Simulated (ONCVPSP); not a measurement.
# Sr: generating and testing an ONCV potential

Aim: build the potential from the settings below, then test how well it stands in for the atom: other configurations, scattering, ghost states and the plane-wave cutoff that it needs.

Method: ONCVPSP 4.0.1, PBE, scalar-relativistic.

## Step 1: The atom and the settings

The settings as typed:

| Item | Value |
| --- | --- |
| element | strontium (Sr, Z = 38) |
| type | optimised norm-conserving Vanderbilt (ONCV) |
| frozen core | [Ar] 3d10 4s2 |
| valence charge | 8 |
| reference configuration | 4p6 5s1.75 5p0.25 |
| partial waves | 5s: rc 3.35 bohr, ncon 4, nbas 8, qcut 1.8 1/bohr, 1 projector; 4p+5p: rc 2.30 bohr, ncon 3, nbas 7, qcut 5 1/bohr, 3 projectors, debl 1.2 Ha; d scattering state at 0.43 Ha: rc 2.80 bohr, ncon 4, nbas 8, qcut 3.6 1/bohr, 3 projectors, debl 3 Ha |
| local potential | polynomial inside 1.85 bohr (lpopt 5, dvloc0 2 Ha) |
| core correction | Teter function, fcfact 1.5, rcfact 1.65 |

The nodes and maxima of the atom's own shells, from an earlier all-electron run, set the scale for the radii.

All-electron outer shells of the reference configuration (PBE, scalar-relativistic, ld1.x):

```tsv
shell	level (eV)	outermost node (bohr)	outermost maximum (bohr)
4s	-41.24	0.59	1.19
4p	-23.16	0.61	1.33
5s	-3.70	1.65	3.67
4d	-1.51	0.65	2.09
5p	-1.43	1.96	4.83
```

## Step 2: Generation

Sr.dat

```
# ATOM AND REFERENCE CONFIGURATION
# atsym  z   nc   nv     iexc    psfile
  Sr 38.00    7    3        4      upf
#
#   n    l    f
    1    0    2.00
    2    0    2.00
    2    1    6.00
    3    0    2.00
    3    1    6.00
    3    2   10.00
    4    0    2.00
    4    1    6.00
    5    0    1.75
    5    1    0.25
#
# PSEUDOPOTENTIAL AND OPTIMIZATION
# lmax
    2
#
#   l,   rc,      ep,       ncon, nbas, qcut
    0    3.35    0.00    4    8    1.80
    1    2.30    0.00    3    7    5.00
    2    2.80    0.43    4    8    3.60
#
# LOCAL POTENTIAL
# lloc, lpopt,  rc(5),   dvloc0
    4    5    1.85    2.00
#
# VANDERBILT-KLEINMAN-BYLANDER PROJECTORs
# l, nproj, debl
    0    1    3.30
    1    3    1.20
    2    3    3.00
#
# MODEL CORE CHARGE
# icmod, fcfact, rcfact
    3    1.50    1.65
#
# LOG DERIVATIVE ANALYSIS
# epsh1, epsh2, depsh
   -2.00    5.00    0.02
#
# OUTPUT GRID
# rlmax, drl
    6.00    0.01
#
# TEST CONFIGURATIONS
# ncnf
    4
# nvcnf
#   n    l    f
    3
    4    1    6.00
    5    0    2.00
    5    1    0.00
#
    3
    4    1    6.00
    5    0    1.00
    5    1    0.00
#
    3
    4    1    6.00
    5    0    0.00
    5    1    0.00
#
    3
    4    1    5.00
    5    0    2.00
    5    1    0.00
#
```

Launch:

```bash
$ oncvpsp.x < Sr.dat > Sr.out
```

What the program wrote to Sr.out (without the consistency checks and plot data):

```text
ONCVPSP  (Optimized Norm-Conservinng Vanderbilt PSeudopotential)
scalar-relativistic version 4.0.1

#   n    l    f        energy (Ha)
    1    0    2.00    -5.8570212E+02
    2    0    2.00    -7.9318888E+01
    2    1    6.00    -7.0479326E+01
    3    0    2.00    -1.2278999E+01
    3    1    6.00    -9.4262886E+00
    3    2   10.00    -4.7172866E+00
    4    0    2.00    -1.5156418E+00
    4    1    6.00    -8.5103897E-01
    5    0    1.75    -1.3605158E-01
    5    1    0.25    -5.2618482E-02

Reference configufation results
  iterations    21
  all-electron total energy (Ha)   -3.17947213D+03

Begin loop to  construct optimized pseudo wave functions
and semi-local pseudopoentials for all angular momenta

Calculating optimized projector #   1

 for l=   0

    Fraction of norm inside rc  0.281083
    Optimizing pswf for qcut=   1.80 a_B^-1,  ecut=   1.62 Ha
    Residual kinetic energy error=  6.01D-04 Ha

    Energy error per electron        Cutoff
         Ha          eV             Ha
         0.01000     0.27211        0.72
         0.00100     0.02721        1.52
         0.00010     0.00272        4.14
         0.00001     0.00027       13.15

   Wellstate for l =  1  n =  6
     eigenvalue =   1.1474
     asymptotic potential =   1.6474
     half-point radius =  4.5728

Calculating optimized projector #   1

 for l=   1

    Fraction of norm inside rc  0.889448
    Optimizing pswf for qcut=   5.01 a_B^-1,  ecut=  12.53 Ha
    Residual kinetic energy error=  3.79D-07 Ha

    Energy error per electron        Cutoff
         Ha          eV             Ha
         0.01000     0.27211        5.93
         0.00100     0.02721        7.93
         0.00010     0.00272        9.52
         0.00001     0.00027       10.87

Calculating optimized projector #   2

 for l=   1

    Fraction of norm inside rc  0.026566
    Optimizing pswf for qcut=   5.01 a_B^-1,  ecut=  12.53 Ha
    Residual kinetic energy error=  9.96D-08 Ha

    Energy error per electron        Cutoff
         Ha          eV             Ha
         0.01000     0.27211        3.56
         0.00100     0.02721        5.78
         0.00010     0.00272        7.67
         0.00001     0.00027        9.20

Calculating optimized projector #   3

 for l=   1

    Fraction of norm inside rc  0.152183
    Optimizing pswf for qcut=   5.01 a_B^-1,  ecut=  12.53 Ha
    Residual kinetic energy error=  1.06D-05 Ha

    Energy error per electron        Cutoff
         Ha          eV             Ha
         0.01000     0.27211        5.88
         0.00100     0.02721        7.87
         0.00010     0.00272        9.27
         0.00001     0.00027       12.65

WARNING wellstate: localized bound state found for n= 4 l= 2
WARNING this state with energy -0.05559207
WARNING will be used for the first projector

   Wellstate for l =  2  n =  7
     eigenvalue =   2.9444
     asymptotic potential =   3.4444
     half-point radius =  4.6292

   Wellstate for l =  2  n =  9
     eigenvalue =   5.9444
     asymptotic potential =   6.4444
     half-point radius =  4.7750

Calculating optimized projector #   1

 for l=   2

    Fraction of norm inside rc  0.445222
    Optimizing pswf for qcut=   3.60 a_B^-1,  ecut=   6.48 Ha
    Residual kinetic energy error=  1.05D-03 Ha

    Energy error per electron        Cutoff
         Ha          eV             Ha
         0.01000     0.27211        4.75
         0.00100     0.02721        6.96
         0.00010     0.00272       25.32
         0.00001     0.00027       30.90

Calculating optimized projector #   2

 for l=   2

    Fraction of norm inside rc  0.218180
    Optimizing pswf for qcut=   3.60 a_B^-1,  ecut=   6.48 Ha
    Residual kinetic energy error=  9.70D-02 Ha

    Energy error per electron        Cutoff
         Ha          eV             Ha
         0.01000     0.27211       13.56
         0.00100     0.02721       35.95
         0.00010     0.00272       41.36
         0.00001     0.00027       53.36

Calculating optimized projector #   3

 for l=   2

    Fraction of norm inside rc  0.152563
    Optimizing pswf for qcut=   3.60 a_B^-1,  ecut=   6.48 Ha
    Residual kinetic energy error=  1.38D+00 Ha

    Energy error per electron        Cutoff
         Ha          eV             Ha
         0.01000     0.27211       11.54
         0.00100     0.02721       20.45
         0.00010     0.00272       37.92
         0.00001     0.00027       43.81

Construct Vanderbilt / Kleinmman-Bylander projectors

B matrix Hermiticity error, ll=   1
   1   2    2.7000E-05
   1   3   -1.4459E-04
   2   3    2.2851E-05

  Orthonormal projector coefficients  1.0990E+00 -6.0097E-01  1.9306E-01

B matrix Hermiticity error, ll=   2
   1   2    5.7456E-05
   1   3    1.4858E-04
   2   3   -1.3742E-04

  Orthonormal projector coefficients -2.3284E+00 -1.1835E+00 -4.2328E-01

Model core correction analysis
  based on d2Exc/dn_idn_j

d2excae - all-electron derivatives

   -2.785067D-02   -2.982426D-03   -1.027917D-03
   -2.981277D-03   -2.745936D-02   -2.183445D-02
   -1.027571D-03   -2.181890D-02   -2.735060D-02

d2excps - pseudofunction derivatives with no core correction

   -3.635777D-02   -3.287516D-03   -1.389321D-03
   -3.286205D-03   -2.793912D-02   -2.188380D-02
   -1.389067D-03   -2.186887D-02   -2.739119D-02

rms 2nd derivative error    2.849071E-03

rmatch, rhocmatch    1.0636    3.3907

Teter function model core charge with specified parameters

d2excps - pseudofunction derivatives with core correction

   -3.042970D-02   -3.210709D-03   -1.114436D-03
   -3.209386D-03   -2.786987D-02   -2.187355D-02
   -1.114100D-03   -2.185862D-02   -2.737536D-02

rms 2nd derivative error    8.783017E-04

Pseudoatom total energy  -18.575283

Diagnostic tests using Vanderbilt-Kleinman-Bylander pseudopotentials
  1 or more projectors used as specified by nproj input data

   l    rcore       rmatch      e in        delta e   norm test  slope test

   0   3.3541639   3.4560036  -0.1360516  -0.0000001   1.0000004   0.9999947

   1   2.3009729   2.3708354  -0.8510390  -0.0000000   1.0000759   1.0000801
   1   2.3009729   2.3708354  -0.0526185   0.0000009   1.0000327   1.0000204
   1   2.3009729   2.3708354   1.1473815   0.0000320   1.0001482   1.0001482

   2   2.8031405   2.8882499  -0.0555921   0.0000002   0.9999719   0.9999665
   2   2.8031405   2.8882499   2.9444079   0.0000012   1.0001733   1.0001733
   2   2.8031405   2.8882499   5.9444079   0.0000845   1.0001550   1.0001550

 Testing for bound ghosts
   n   l    E NL Schr. Eq   E Basis Diag.   E Cutoff

       0                       -0.566923     16.54  WARNING - GHOST(-)
   1   0       -0.136052       -0.134360     16.54

   2   1       -0.851039       -0.851033     57.37
   3   1       -0.052618        0.019494     57.37

   3   2       -0.055592       -0.050673     56.30

 Testing for highly-localized positive-energy ghosts
       l    <radius>/rc     E Basis Diag.   E Cutoff

Test configuration 0

   n   l     f        eae           eps        diff
   1   0  2.0000 -585.70211522
   2   0  2.0000  -79.31888778
   2   1  6.0000  -70.47932598
   3   0  2.0000  -12.27899871
   3   1  6.0000   -9.42628858
   3   2 10.0000   -4.71728661
   4   0  2.0000   -1.51564175
   4   1  6.0000   -0.85103897   -0.85103898   -8.95D-09
   5   0  1.7500   -0.13605158   -0.13605167   -8.27D-08
   5   1  0.2500   -0.05261848   -0.05261762    8.66D-07

    Total energies and differences
      AE_ref= -3.17947213D+03  AE_tst= -3.17947213D+03  dif=  0.00D+00
      PS_ref= -1.85752827D+01  PS_tst= -1.85752827D+01  dif=  2.84D-14
      PSP excitation error= -2.84D-14

Test configuration 1

   n   l     f        eae           eps        diff
   1   0  2.0000 -585.68928267
   2   0  2.0000  -79.30605834
   2   1  6.0000  -70.46650741
   3   0  2.0000  -12.26617313
   3   1  6.0000   -9.41346860
   3   2 10.0000   -4.70447241
   4   0  2.0000   -1.50306254
   4   1  6.0000   -0.83869822   -0.83940973   -7.12D-04
   5   0  2.0000   -0.12958662   -0.12959875   -1.21D-05

    Total energies and differences
      AE_ref= -3.17947213D+03  AE_tst= -3.17949285D+03  dif= -2.07D-02
      PS_ref= -1.85752827D+01  PS_tst= -1.85960060D+01  dif= -2.07D-02
      PSP excitation error=  1.14D-06

Test configuration 2

   n   l     f        eae           eps        diff
   1   0  2.0000 -585.92572356
   2   0  2.0000  -79.54203432
   2   1  6.0000  -70.70250960
   3   0  2.0000  -12.50169746
   3   1  6.0000   -9.64896397
   3   2 10.0000   -4.93992021
   4   0  2.0000   -1.73573789
   4   1  6.0000   -1.06992142   -1.06879869    1.12D-03
   5   0  1.0000   -0.30679261   -0.30644470    3.48D-04

    Total energies and differences
      AE_ref= -3.17947213D+03  AE_tst= -3.17927657D+03  dif=  1.96D-01
      PS_ref= -1.85752827D+01  PS_tst= -1.83797885D+01  dif=  1.95D-01
      PSP excitation error=  6.48D-05

Test configuration 3

psatom: WARNING lschvkbb convergence error n,l,iter=   1   0  35
ea(ii),et,emin,emax -3.549391E-01 -3.634743E-01 -3.634743E-01 -3.634743E-01
run_config: WARNING for fully non-local PS atom, stg. 1
 WARNING no output for configuration 4

Test configuration 4

psatom: WARNING lschvkbb convergence error n,l,iter=   1   0  21
ea(ii),et,emin,emax -2.087170E-01 -2.136842E-01 -2.136842E-01 -2.136842E-01
run_config: WARNING for fully non-local PS atom, stg. 1
 WARNING no output for configuration 5
```

Wall time 4.9 s (1 thread, shared host).

The projector energies used in the d channel were -0.056, 2.944, 5.944 Ha; the program set a typed value aside.

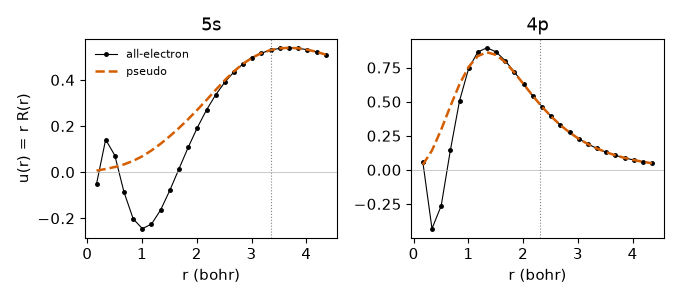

Bound waves of the atom and their pseudo partners (5s, 4p), with the matching radii dotted. The curves join 26 sampled radii, too few to resolve the innermost nodes.

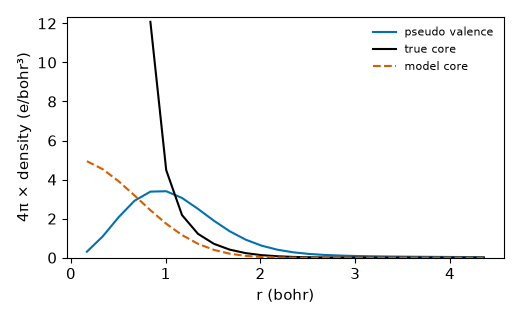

Valence density, true core and model core. The true core is left out near the nucleus, where the program caps it.

## Step 3: The configuration tests of the same run

2 tests gave no usable energy difference (4p6 5s0 5p0; 4p5 5s2 5p0).

Excitation and ionisation energies from 4p6 5s1.75 5p0.25, with the error of the potential.

```csv
valence configuration,charge,ΔE all-electron (eV),error AE − PS (meV)
4p6 5s2 5p0,0,-0.564,0.0
4p6 5s1 5p0,+1,5.321,+1.8
```

## Step 4: Logarithmic derivatives

Taken from the files of the generation run. The phase is arctan(r·R′/R) of the radial function R, unwrapped, with energies in Ha. A pole is an energy at which the radial function vanishes at the test radius. The pseudo phase is shifted by a multiple of π to meet the all-electron one at the reference energy. Levels narrower than the energy grid can be missing from the poles. n/a: a narrow level or a reset projector energy made the automatic matching unsafe. The last column is the largest difference on the grid between −0.5 and +0.5 Ha.

| channel | radius (bohr) | reference (Ha) | poles AE | poles PS | window around the reference with phases within 0.05 rad (Ha) | largest difference near zero (rad) |
| --- | --- | --- | --- | --- | --- | --- |
| s | 3.39 | -0.14 | -1.50, 0.67, 3.40 | 0.60, 2.32 | n/a | n/a |
| p | 2.33 | -0.05 | -0.53, 3.80 | -0.53, 3.79 | the whole range | 0.000 |
| d | 2.84 | -0.06 | 0.36, 3.01 | 0.36, 3.01 | below 1.1 | 0.006 |

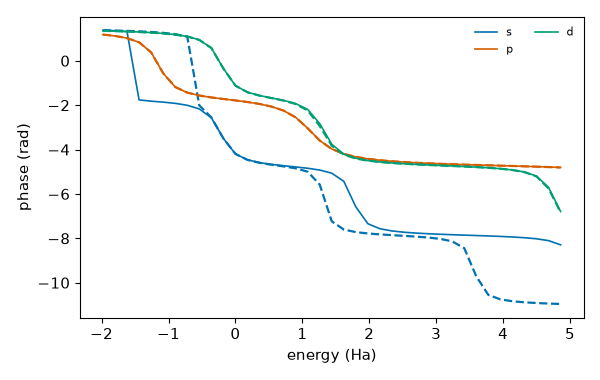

All-electron (solid) and pseudo (dashed) phases against energy.

## Step 5: Convergence and ghost test

Read off the output, the cutoffs (Ha) at which the residual kinetic energy of the hardest occupied pseudo-wave falls to 1 and 0.1 mHa per electron: 7.9 Ha and 9.5 Ha.

The program's own ghost test: GHOST(-) flagged for s at -15.4 eV; no localised positive-energy state flagged.

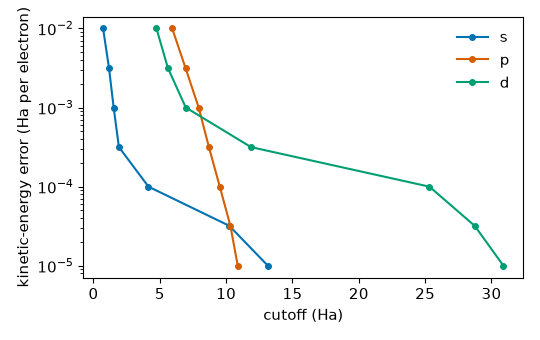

Convergence profile of the first projector's wave in each channel.

## Step 6: Results

```
                                                quantity                                         value
  cutoffs for 1 and 0.1 mHa per electron, occupied waves                             7.9 Ha and 9.5 Ha
                                            bound ghosts                                s at -15.43 eV
                                          GHOST(+) flags                            none at low energy
                            largest test error (AE − PS)  +1.8 meV, for 4p6 5s1 5p0 (2 tests unsolved)
largest phase difference near zero energy, channels read                                     0.006 rad
 rms error of d²Exc/dn², without and with the model core                             2.85 and 0.88 mHa
                 projector energies reset by the program                    d: -0.056, 2.944, 5.944 Ha
```

What this shows: It has a bound ghost (s), a state that the atom doesn't have, and that rules the file out. The worst unpolarised test, 4p6 5s1 5p0, is off by 1.8 meV on 5.3 eV; by total energies transferability rates as very good where solved. Atomic tests can pass in spite of a ghost, since they solve only for the levels asked. Of the tests 2 gave no usable energy difference, which is a warning in itself. It counts as soft on the atom at that tolerance, with 7.9 Ha needed at the looser tolerance. At the looser tolerance the 4p wave is the slowest; 5p needs 6 Ha. Near zero energy the phases of the channels with partial waves that could be evaluated agree within 0.006 rad. All of this concerns the isolated atom, not yet a solid.
